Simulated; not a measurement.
# CH2FNOSn (SMILES O=C=[N][SnH2][F]) at MP2/def2-SVP (core potential)

What is the energy change on altering one bond length of CH2FNOSn at MP2/def2-SVP (core potential)? 

Program for the calculation: unnamed code.

143 further runs of the same task are left out: 2 that didn't finish, 141 set aside as unsound or not needed.

**1. The molecule**

CH2FNOSn: 7 atoms, total charge 0, spin state singlet. SMILES: `O=C=[N][SnH2][F]`. Geometry: relaxed at PBE0-D4/def2-TZVP. This is one conformer, not always the lowest.

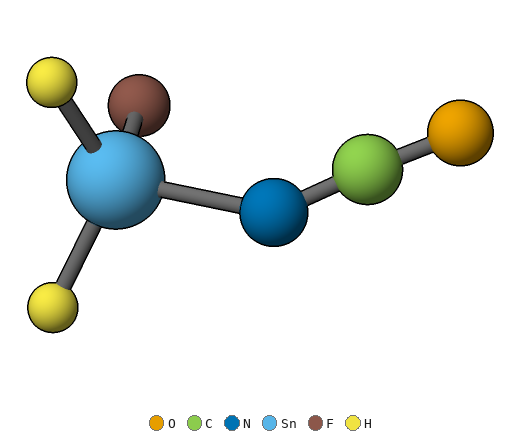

Viewed from a chosen angle; oxygen amber, carbon green, nitrogen blue, tin blue, fluorine brown, hydrogen yellow.

**2. The energy at MP2/def2-SVP (core potential)**

The input, in.yaml:

```yaml
crystal:
  periodic: [false, false, false]
  atoms:
    - {symbol: O, position_ang: [-0.221700, -2.869300, -0.931600]}
    - {symbol: C, position_ang: [-0.121500, -1.906800, -0.283800]}
    - {symbol: "N", position_ang: [-0.020900, -0.958200, 0.449400]}
    - {symbol: Sn, position_ang: [0.157400, 1.031600, 0.318500]}
    - {symbol: F, position_ang: [-0.877100, 1.510000, -1.220100]}
    - {symbol: H, position_ang: [-0.618600, 1.696100, 1.665200]}
    - {symbol: H, position_ang: [1.763800, 1.428500, -0.043200]}
basis:
  gaussian:
    orbitals: def2-SVP
correlation:
  method: mp2
  frozen_orbitals: {C: 1, F: 1, H: 0, "N": 1, O: 1, Sn: 4}
accuracy: high
```

Run with:

```
$ dft run in.yaml --threads 1 --pin off --max-ram 3480MiB --events-out events.jsonl --progress --plain --runs-dir runs
```

The program printed:

```text
Warning: RAYON_NUM_THREADS=1 ignored (pool sized by the plan → 1); use --threads N
Functional definition: HF
  name "HF"
  exchange = exact_x
  correlation = 0
2102 factors; integrals over basis functions are off by at most 3.3e-9 eV
mean field evaluation 1: about -13083.3948 eV, gradient 4.4e1 eV
mean field evaluation 2: about -13083.5490 eV, gradient 4.4e1 eV
mean field evaluation 4: about -13087.3927 eV, gradient 2.9e0 eV
mean field evaluation 8: about -13087.4353 eV, gradient 1.1e-1 eV
mean field evaluation 16: about -13087.4354 eV, gradient 1.8e-8 eV
mean field -13087.43538088 eV, -480.9543792649 hartree, gradient 1.8e-8 eV, S^2 0.000000; 0 other end points of the search recorded, 0 dependent functions left out
8 core orbitals not correlated: weight in the atoms' cores, before any rotation towards them, 1.000 or more for the frozen orbitals, at most 0.000 for the correlated occupied ones
reference -13087.43538088 eV, -480.9543792649 hartree; 19, 19 occupied and 65, 65 virtual orbitals, 2102 factors
second order -20.54040572 eV of doubles, -0.00000000 eV of singles
Total energy: -13107.97578659 eV, -481.7092252522 hartree
```

Wall time 4.5 s (1 thread of Arm Neoverse V2, shared host); peak memory 0.28 GiB.

**3. The distorted shape, same level**

The input, molecule.yaml:

```yaml
crystal:
  periodic: [false, false, false]
  atoms:
    - {symbol: O, position_ang: [-0.066518, -2.941063, -0.700799]}
    - {symbol: C, position_ang: [0.033682, -1.978563, -0.052999]}
    - {symbol: N, position_ang: [0.134282, -1.029963, 0.680201]}
    - {symbol: Sn, position_ang: [0.312582, 0.959837, 0.549301]}
    - {symbol: F, position_ang: [-0.877100, 1.510000, -1.220100]}
    - {symbol: H, position_ang: [-0.463418, 1.624337, 1.896001]}
    - {symbol: H, position_ang: [1.918982, 1.356737, 0.187601]}
basis:
  gaussian:
    orbitals: def2-SVP
correlation:
  method: mp2
  frozen_orbitals: {C: 1, F: 1, H: 0, "N": 1, O: 1, Sn: 4}
accuracy: high
```

Run with:

```
$ dft run molecule.yaml --threads 1 --pin off --max-ram 3480MiB --events-out events.jsonl --progress --plain --runs-dir runs
```

The program printed:

```text
Warning: RAYON_NUM_THREADS=1 ignored (pool sized by the plan → 1); use --threads N
Functional definition: HF
  name "HF"
  exchange = exact_x
  correlation = 0
2092 factors; integrals over basis functions are off by at most 3.3e-9 eV
mean field evaluation 1: about -13082.0558 eV, gradient 4.7e1 eV
mean field evaluation 2: about -13082.1928 eV, gradient 4.7e1 eV
mean field evaluation 4: about -13086.6571 eV, gradient 3.2e0 eV
mean field evaluation 8: about -13086.7125 eV, gradient 5.0e-1 eV
mean field evaluation 16: about -13086.7134 eV, gradient 1.7e-8 eV
mean field -13086.71340451 eV, -480.9278471227 hartree, gradient 1.9e-8 eV, S^2 0.000000; 0 other end points of the search recorded, 0 dependent functions left out
8 core orbitals not correlated: weight in the atoms' cores, before any rotation towards them, 1.000 or more for the frozen orbitals, at most 0.000 for the correlated occupied ones
reference -13086.71340451 eV, -480.9278471227 hartree; 19, 19 occupied and 65, 65 virtual orbitals, 2092 factors
second order -20.66825327 eV of doubles, -0.00000000 eV of singles
Total energy: -13107.38165778 eV, -481.6873914209 hartree
```

It took 4.5 s on 1 thread of Arm Neoverse V2, shared host; peak memory 0.28 GiB.

**4. Results**

At MP2/def2-SVP (core potential), 8 core orbitals frozen:

| quantity | value |
| --- | --- |
| first shape: total energy | -481.70923 Eh |
| first shape: correlation energy (8 core orbitals frozen) | -754.8 mEh |
| distorted shape: total energy | -481.68739 Eh |
| distorted shape: correlation energy (8 core orbitals frozen) | -759.5 mEh |
| energy change with the Sn4–F5 bond stretched from 1.915 to 2.202 Å | 0.594 eV |

**Reading.** With the Sn4–F5 bond stretched from 1.915 to 2.202 Å the energy rises by 0.59 eV (57.3 kJ/mol). The first shape isn't relaxed at this level, so the change isn't measured from a minimum.
